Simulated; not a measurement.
# Si₂O₃: geometry relaxation (part 1 of 3)

- system: Si₂O₃ (slab, 5 atoms in the cell)
- method: DFT PBE+D3(BJ), scalar-relativistic, plane waves, PAW, PAW set soft_1, spin-polarised

The input holds or restrains some coordinates. Forces given for the steps count only the free coordinates. Figures and captions count atoms from 1; the log counts them from 0 in places.

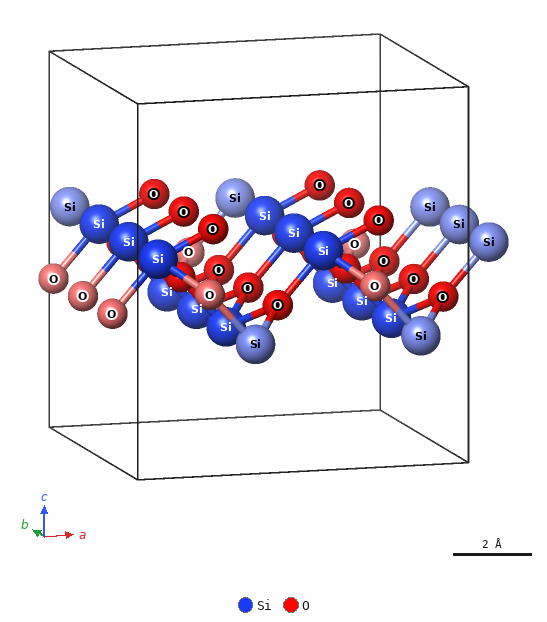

Figure 1. The structure as given in the input (ball-and-stick view of the 2 × 3 repeat of the cell, with the vacuum cut short, seen slightly off an axis; neighbours outside the cell are drawn fainter). An atom can appear more than once, as a periodic image.

## Input
```yaml
crystal:
  lattice:
    - [4.4348229101, 0.0, 0.0]
    - [0.0, 2.6747402367, 0.0]
    - [0.0, 0.0, 17.6071906016]
  atoms:
    - { symbol: Si, position: [0.167983186, 0.25, 0.3468577549] }
    - { symbol: Si, position: [0.667983186, 0.75, 0.2271799114] }
    - { symbol: O, position: [0.392016814, 0.75, 0.304483056] }
    - { symbol: O, position: [0.892016814, 0.25, 0.2695546102] }
    - { symbol: O, position: [0.5013165193, 0.25, 0.3873261558], spin: 2.0 }
basis:
  ecutwfc: 420
kpoints:
  mp_grid: { grid: [6, 10, 1] }
hamiltonian:
  xc: pbe
  pseudopotentials: { kind: paw, paw: { folder: soft_1 } }
  dispersion: d3bj
scf:
  occupations: { method: gaussian, width: 0.05 }
output:
  forces: true
  eigenvalues: true
  populations: true
  write_density: true
  write_potential: true
  elf: true
  volumetric_format: npy
magnetization:
  spin_polarized: true
relax:
  adjacent_minimum: "off"
  f_tol: 0.025
  max_steps: 16
  constraints: [{ sites: [0, 1, 2, 3] }, { sites: [4], fix: xy }]
efield:
  axis: 3
  dipole_correction: true
  ramp_width: 0.04
```

Command:
```bash
dft run input.yaml --threads 1 --pin off --max-ram 3072MiB --backend cpu --events-out ev --progress --plain --runs-dir out
```

## Output
```
Engine: dft, aarch64-unknown-linux-gnu
Pseudopotentials: kind: paw
Pseudopotential: Si, paw, valence charge 4, recommended cutoff 420 eV (normal), [file]
Pseudopotential: O, paw, valence charge 6, recommended cutoff 420 eV (normal), [file]
Functional definition: PBE
  parameter kappa = 0.804
  parameter beta = 0.06672455060314922
  exchange = pbe_x(kappa = kappa, mu = beta*pi^2/3)
  correlation = pbe_c(beta = beta)
Crystal: 5 atoms, lattice volume = 208.856 Å³
Basis set: ecut = 420 eV, 4149 PW (Γ), exchange–correlation on 60×36×240 points (8 copies of the dense FFT grid, shifted against one another)
Bands: 19, of which v1, the nominal top of the filled ones, is band 13 counted from 1 (12 counted from 0)
Symmetry: 2 space group operations
k-points: 24 of 60 (time reversal used)
Non-local potential: Si, projectors of the file, l = 0: 2, l = 1: 2, l = 2: 1
Non-local potential: O, projectors of the file, l = 0: 2, l = 1: 2, l = 2: 1
PAW form: soft (Blöchl's): semilocal exchange-correlation on the pseudo side does not see the compensation charge
PAW one-centre angular grid: Si, 110 points (default); XC on 64 Gauss nodes
PAW one-centre angular grid: O, 110 points (default); XC on 64 Gauss nodes
Initial density: superposition of atomic densities (neutral atoms: chi_scale 0, normalization atom)
Starting moments: Σ|m| = 2 μB on 1 of 5 sites
Initial wavefunctions: pseudopotential atomic-orbital guess
Functional: x = pbe(κ = 0.804, μ = 0.2195149727645171), c = pbe(β = 0.06672455060314922)
SCF iter   1: F=—  HF=-2974.563665 eV  |F-HF|=—  |Δ(HF+E_count)|=         —  Δρ=7.76e-2 (↑3.59e-2 ↓7.76e-2)  dr2=2.77e1  dr2_m=2.64e0  M=0.315 μB ∫|m|=0.504 μB  β_m=0.30  ethr=3.10e-3  p=0.000 e·Å  D=2.22e-7 V/Å  ΔV_dip=-0.00 eV  dr2_dipole=1.95e0  V_vac-E_F(+/−)=7.33/7.33 eV  ⟨swp⟩=9.5  Hψ=6877  notcnv=0
efield: sawtooth ramp at fractional position 0.7873 (placed from the atoms, in the widest stretch of the axis that holds none; the zero of the levels goes with the place), width 0.0400; the density the first Hamiltonian is built on has a dipole p = 0.000 e·Å; the dipole correction subtracts the counter field D = 2.22e-7 V/Å, which shifts the + side's vacuum level by -0.00 eV against the − side's; the planar-averaged density in the ramp window peaks in size at 1.2e-6 e/Å³
preconditioner: auto → Resta (q_TF=auto, 1.928 Å⁻¹)  ε∞=1.9  [insulator: Δε(μ)=0.090 eV  Ē_g=12.097 eV  σ=0.050 eV  W_gap=0.63  n_scr=24 (ndim 8)  ℏωp=11.8 eV  f_vac=0.637  D(μ)=1.93/eV (n_scr^D=6)  ε∞_Penn≈1.9  vacuum switching on, ρ_ref=1.1e-2 e/Å³]
spin=Collinear: Resta preconditioning applied to the charge; magnetization (m = ρ↑ − ρ↓) channel mixes plain (no charge-response kernel on spin).
SCF iter   2: F=—  HF=-2972.519024 eV  |F-HF|=—  |Δ(HF+E_count)|=    2.04e0  Δρ=3.54e-2 (↑3.16e-2 ↓3.54e-2)  dr2=2.25e1  dr2_m=1.77e-1  M=1.786 μB ∫|m|=1.806 μB  β_m=1.00  ethr=3.10e-3  p=-0.348 e·Å  D=-3.02e-1 V/Å  ΔV_dip=5.32 eV  dr2_dipole=4.67e0  V_vac-E_F(+/−)=7.70/2.38 eV  ⟨swp⟩=5.4  Hψ=3180  notcnv=0  defer=71  κ⁻¹=1.0e0(r=1)
preconditioner: auto → LDOS  [metal: Δε(μ)=0.018 eV  Ē_g=10.206 eV  σ=0.050 eV  W_gap=0.20  n_scr=24 (ndim 8)  ℏωp=12.1 eV  f_vac=0.641  D(μ)=3.66/eV (n_scr^D=22)]
spin=Collinear: LDOS preconditioning applied to the charge; magnetization (m = ρ↑ − ρ↓) channel mixes plain (no charge-response kernel on spin).
SCF iter   3: F=—  HF=-2970.868596 eV  |F-HF|=—  |Δ(HF+E_count)|=    1.65e0  Δρ=2.02e-2 (↑1.74e-2 ↓2.02e-2)  dr2=2.38e0  dr2_m=2.29e-1  M=1.194 μB ∫|m|=1.257 μB  β_m=0.30  ethr=3.10e-3  p=-0.159 e·Å  D=-1.38e-1 V/Å  ΔV_dip=2.43 eV  dr2_dipole=1.08e-1  V_vac-E_F(+/−)=7.30/4.87 eV  ⟨swp⟩=3.4  Hψ=2275  notcnv=0  defer=73  κ⁻¹=3.2e-3(r=2)
SCF iter   4: F=—  HF=-2970.495452 eV  |F-HF|=—  |Δ(HF+E_count)|=   3.73e-1  Δρ=9.00e-3 (↑8.39e-3 ↓9.00e-3)  dr2=3.13e-1  dr2_m=9.95e-2  M=1.373 μB ∫|m|=1.414 μB  β_m=1.00  ethr=3.10e-3  p=-0.129 e·Å  D=-1.12e-1 V/Å  ΔV_dip=1.97 eV  dr2_dipole=2.30e-2  V_vac-E_F(+/−)=6.95/4.97 eV  ⟨swp⟩=2.4  Hψ=2020  notcnv=0  defer=78  κ⁻¹=9.5e-4(r=3)
SCF iter   5: F=—  HF=-2970.561291 eV  |F-HF|=—  |Δ(HF+E_count)|=   6.58e-2  Δρ=6.52e-3 (↑3.83e-3 ↓6.52e-3)  dr2=2.18e-1  dr2_m=1.50e-2  M=1.399 μB ∫|m|=1.436 μB  β_m=0.30  ethr=1.21e-3  p=-0.117 e·Å  D=-1.02e-1 V/Å  ΔV_dip=1.79 eV  dr2_dipole=4.03e-6  V_vac-E_F(+/−)=6.85/5.06 eV  ⟨swp⟩=2.4  Hψ=1143  notcnv=0  defer=78  κ⁻¹=2.8e-4(r=4)
SCF iter   6: F=—  HF=-2970.538198 eV  |F-HF|=—  |Δ(HF+E_count)|=   2.31e-2  Δρ=2.36e-3 (↑2.36e-3 ↓2.09e-3)  dr2=2.44e-2  dr2_m=5.40e-3  M=1.400 μB ∫|m|=1.435 μB  β_m=1.00  ethr=8.37e-4  p=-0.125 e·Å  D=-1.08e-1 V/Å  ΔV_dip=1.91 eV  dr2_dipole=3.01e-3  V_vac-E_F(+/−)=6.68/4.77 eV  ⟨swp⟩=3.0  Hψ=1658  notcnv=0  defer=75  κ⁻¹=1.1e-4(r=5)
SCF iter   7: F=—  HF=-2970.544436 eV  |F-HF|=—  |Δ(HF+E_count)|=   6.24e-3  Δρ=1.67e-3 (↑1.15e-3 ↓1.67e-3)  dr2=1.27e-2  dr2_m=1.32e-3  M=1.400 μB ∫|m|=1.435 μB  β_m=0.30  ethr=9.38e-5  p=-0.118 e·Å  D=-1.02e-1 V/Å  ΔV_dip=1.80 eV  dr2_dipole=4.07e-6  V_vac-E_F(+/−)=6.65/4.84 eV  ⟨swp⟩=3.1  Hψ=1599  notcnv=0  defer=72  κ⁻¹=2.5e-5(r=6)
SCF iter   8: F=—  HF=-2970.548897 eV  |F-HF|=—  |Δ(HF+E_count)|=   4.46e-3  Δρ=1.42e-3 (↑6.85e-4 ↓1.42e-3)  dr2=6.77e-3  dr2_m=1.23e-3  M=1.400 μB ∫|m|=1.434 μB  β_m=1.20  ethr=4.89e-5  p=-0.115 e·Å  D=-9.94e-2 V/Å  ΔV_dip=1.75 eV  dr2_dipole=2.26e-4  V_vac-E_F(+/−)=6.65/4.90 eV  ⟨swp⟩=2.6  Hψ=1071  notcnv=0  defer=73
Mixer restart at iter 8: flushing history
spin-set hold released at iteration 8 (site moments contracting): the magnetisation degrees of freedom join the quasi-Newton model from the next iteration; the mixer history was flushed
SCF iter   9: F=—  HF=-2970.550599 eV  |F-HF|=—  |Δ(HF+E_count)|=   1.70e-3  Δρ=1.06e-3 (↑6.48e-4 ↓1.06e-3)  dr2=8.10e-3  dr2_m=1.49e-4  M=1.400 μB ∫|m|=1.434 μB  β_m=0.50  ethr=2.60e-5  p=-0.114 e·Å  D=-9.92e-2 V/Å  ΔV_dip=1.75 eV  dr2_dipole=6.80e-4  V_vac-E_F(+/−)=6.65/4.90 eV  ⟨swp⟩=1.3  Hψ=994  notcnv=0  defer=72
density mixer auto → msr1: a metal under ldos (density of states about μ 0.94 of a free-electron gas's, 24 screened modes)
SCF iter  10: F=—  HF=-2970.552660 eV  |F-HF|=—  |Δ(HF+E_count)|=   2.06e-3  Δρ=9.01e-4 (↑5.01e-4 ↓9.01e-4)  dr2=6.09e-3  dr2_m=1.78e-4  M=1.400 μB ∫|m|=1.433 μB  β_m=0.75  ethr=2.60e-5  p=-0.115 e·Å  D=-9.93e-2 V/Å  ΔV_dip=1.75 eV  dr2_dipole=6.50e-4  V_vac-E_F(+/−)=6.65/4.90 eV  ⟨swp⟩=1.5  Hψ=880  notcnv=0  defer=72
SCF iter  11: F=—  HF=-2970.553277 eV  |F-HF|=—  |Δ(HF+E_count)|=   6.16e-4  Δρ=4.22e-4 (↑3.25e-4 ↓4.22e-4)  dr2=1.65e-3  dr2_m=7.18e-5  M=1.400 μB ∫|m|=1.433 μB  β_m=0.87  ethr=2.34e-5  p=-0.116 e·Å  D=-1.00e-1 V/Å  ΔV_dip=1.77 eV  dr2_dipole=2.46e-4  V_vac-E_F(+/−)=6.67/4.90 eV  ⟨swp⟩=1.9  Hψ=1102  notcnv=0  defer=72
SCF iter  12: F=—  HF=-2970.553444 eV  |F-HF|=—  |Δ(HF+E_count)|=   1.68e-4  Δρ=1.43e-4 (↑1.34e-4 ↓1.43e-4)  dr2=1.43e-4  dr2_m=1.50e-5  M=1.400 μB ∫|m|=1.433 μB  β_m=0.81  ethr=6.35e-6  p=-0.117 e·Å  D=-1.02e-1 V/Å  ΔV_dip=1.79 eV  dr2_dipole=2.44e-6  V_vac-E_F(+/−)=6.67/4.88 eV  ⟨swp⟩=2.1  Hψ=1144  notcnv=0  defer=72
SCF iter  13: F=—  HF=-2970.553445 eV  |F-HF|=—  |Δ(HF+E_count)|=   4.79e-7  Δρ=9.66e-5 (↑5.50e-5 ↓9.66e-5)  dr2=2.76e-5  dr2_m=5.85e-6  M=1.400 μB ∫|m|=1.433 μB  β_m=0.91  ethr=5.50e-7  p=-0.117 e·Å  D=-1.02e-1 V/Å  ΔV_dip=1.79 eV  dr2_dipole=3.16e-7  V_vac-E_F(+/−)=6.67/4.88 eV  ⟨swp⟩=2.1  Hψ=1378  notcnv=0  defer=72
SCF iter  14: F=-2970.553460 eV  HF=-2970.553459 eV  |F-HF|=1.01e-6  |Δ(HF+E_count)|=   1.41e-5  Δρ=3.24e-5 (↑2.90e-5 ↓3.24e-5)  dr2=9.54e-6  dr2_m=2.78e-7  M=1.400 μB ∫|m|=1.433 μB  ethr=6.01e-8  p=-0.117 e·Å  D=-1.02e-1 V/Å  ΔV_dip=1.79 eV  dr2_dipole=5.56e-8  V_vac-E_F(+/−)=6.67/4.88 eV  ⟨swp⟩=23.4  Hψ=10954  notcnv=0
SCF 1 converged in 14 iterations: F = -2970.553460 eV  dr2 = 9.54e-6
  greatest PAW one-centre occupation: 0.891 electrons in one spin orbital (limit 2), on the O atom at site 4 (counted from 0), in its partial waves of l = 0
relax step   1: F+E_penalty+E_count = -2970.55345986 eV  Δ(F+E_penalty+E_count) = +0.000e0 eV  max|allowed force component| = 4.705e0 eV/Å  Δτ_max = 0.0000 Å  (14 SCF iters, dr2 threshold 1.56e-5 eV, accepted)
Initial density: handed on by an earlier stage of this run
Starting moments: Σ|m| = 2 μB on 1 of 5 sites; this step starts from the density that it was given
Initial wavefunctions: those handed on with the density
iter 1 solved again at ethr=4.05e-4 eV; its pass at ethr=3.10e-3 eV (dr2=1.05e-1 eV) is discarded
SCF iter   1: F=—  HF=-2971.109900 eV  |F-HF|=—  |Δ(HF+E_count)|=         —  Δρ=1.12e-2 (↑6.41e-3 ↓1.12e-2)  dr2=1.05e-1  dr2_m=1.10e-1  M=1.327 μB ∫|m|=1.384 μB  β_m=1.20  ethr=4.05e-4  p=-0.117 e·Å  D=-1.02e-1 V/Å  ΔV_dip=1.79 eV  dr2_dipole=5.30e-4  V_vac-E_F(+/−)=6.76/4.97 eV  ⟨swp⟩=1.8  Hψ=4666  notcnv=0  defer=60
efield: sawtooth ramp at fractional position 0.7873 (handed on by an earlier solve), width 0.0400; the density the first Hamiltonian is built on has a dipole p = -0.117 e·Å; the dipole correction subtracts the counter field D = -1.02e-1 V/Å, which shifts the + side's vacuum level by +1.79 eV against the − side's; the planar-averaged density in the ramp window peaks in size at 1.4e-6 e/Å³
preconditioner: auto → LDOS  [metal: Δε(μ)=0.035 eV  Ē_g=12.757 eV  σ=0.050 eV  W_gap=0.38  n_scr=24 (ndim 8)  ℏωp=13.0 eV  f_vac=0.648  D(μ)=2.58/eV (n_scr^D=14)]
spin=Collinear: LDOS preconditioning applied to the charge; magnetization (m = ρ↑ − ρ↓) channel mixes plain (no charge-response kernel on spin).
SCF iter   2: F=—  HF=-2971.195691 eV  |F-HF|=—  |Δ(HF+E_count)|=   8.58e-2  Δρ=3.82e-3 (↑3.82e-3 ↓3.55e-3)  dr2=5.61e-2  dr2_m=6.46e-4  M=1.327 μB ∫|m|=1.370 μB  β_m=0.31  ethr=4.03e-4  p=-0.125 e·Å  D=-1.08e-1 V/Å  ΔV_dip=1.90 eV  dr2_dipole=6.15e-5  V_vac-E_F(+/−)=6.90/5.00 eV  ⟨swp⟩=2.1  Hψ=1562  notcnv=0  defer=60
density mixer auto → msr1: a metal under ldos (density of states about μ 0.90 of a free-electron gas's, 24 screened modes)
SCF iter   3: F=—  HF=-2971.188740 eV  |F-HF|=—  |Δ(HF+E_count)|=   6.95e-3  Δρ=2.83e-3 (↑2.83e-3 ↓2.29e-3)  dr2=2.59e-2  dr2_m=1.57e-3  M=1.341 μB ∫|m|=1.382 μB  β_m=0.62  ethr=2.16e-4  p=-0.131 e·Å  D=-1.14e-1 V/Å  ΔV_dip=2.00 eV  dr2_dipole=4.64e-8  V_vac-E_F(+/−)=7.00/5.00 eV  ⟨swp⟩=1.6  Hψ=937  notcnv=0  defer=73
SCF iter   4: F=—  HF=-2971.187337 eV  |F-HF|=—  |Δ(HF+E_count)|=   1.40e-3  Δρ=6.45e-4 (↑4.33e-4 ↓6.45e-4)  dr2=1.65e-3  dr2_m=2.37e-4  M=1.379 μB ∫|m|=1.418 μB  β_m=0.81  ethr=9.96e-5  p=-0.142 e·Å  D=-1.23e-1 V/Å  ΔV_dip=2.16 eV  dr2_dipole=4.77e-5  V_vac-E_F(+/−)=7.16/5.00 eV  ⟨swp⟩=2.7  Hψ=1491  notcnv=0  defer=73
SCF iter   5: F=—  HF=-2971.187948 eV  |F-HF|=—  |Δ(HF+E_count)|=   6.11e-4  Δρ=2.45e-4 (↑1.46e-4 ↓2.45e-4)  dr2=3.15e-4  dr2_m=3.02e-5  M=1.395 μB ∫|m|=1.434 μB  β_m=0.88  ethr=6.37e-6  p=-0.144 e·Å  D=-1.25e-1 V/Å  ΔV_dip=2.20 eV  dr2_dipole=4.11e-5  V_vac-E_F(+/−)=7.20/4.99 eV  ⟨swp⟩=2.8  Hψ=1603  notcnv=0  defer=74
SCF iter   6: F=-2971.187966 eV  HF=-2971.188019 eV  |F-HF|=5.27e-5  |Δ(HF+E_count)|=   7.08e-5  Δρ=9.02e-5 (↑9.02e-5 ↓5.90e-5)  dr2=7.63e-5  dr2_m=2.11e-6  M=1.397 μB ∫|m|=1.437 μB  ethr=3.85e-7  p=-0.144 e·Å  D=-1.25e-1 V/Å  ΔV_dip=2.20 eV  dr2_dipole=1.53e-5  V_vac-E_F(+/−)=7.19/4.99 eV  ⟨swp⟩=20.9  Hψ=10654  notcnv=0
SCF 2 converged in 6 iterations: F = -2971.187966 eV  dr2 = 7.63e-5
  greatest PAW one-centre occupation: 0.887 electrons in one spin orbital (limit 2), on the O atom at site 4 (counted from 0), in its partial waves of l = 0
relax step   2: F+E_penalty+E_count = -2971.18796609 eV  Δ(F+E_penalty+E_count) = -6.345e-1 eV  max|allowed force component| = 2.426e0 eV/Å  Δτ_max = 0.1773 Å  (6 SCF iters, dr2 threshold 1.00e-4 eV, accepted)
iter 1 solved again at ethr=4.43e-4 eV; its pass at ethr=3.10e-3 eV (dr2=1.15e-1 eV) is discarded
```

Cost: a run of the PBE+D3(BJ) relaxation behind this (5 atoms in its input) took 3.9 min (wall time) on one thread of Arm Neoverse N1, with a peak memory of 0.46 GiB. The host was shared with other jobs. The program was a development build.
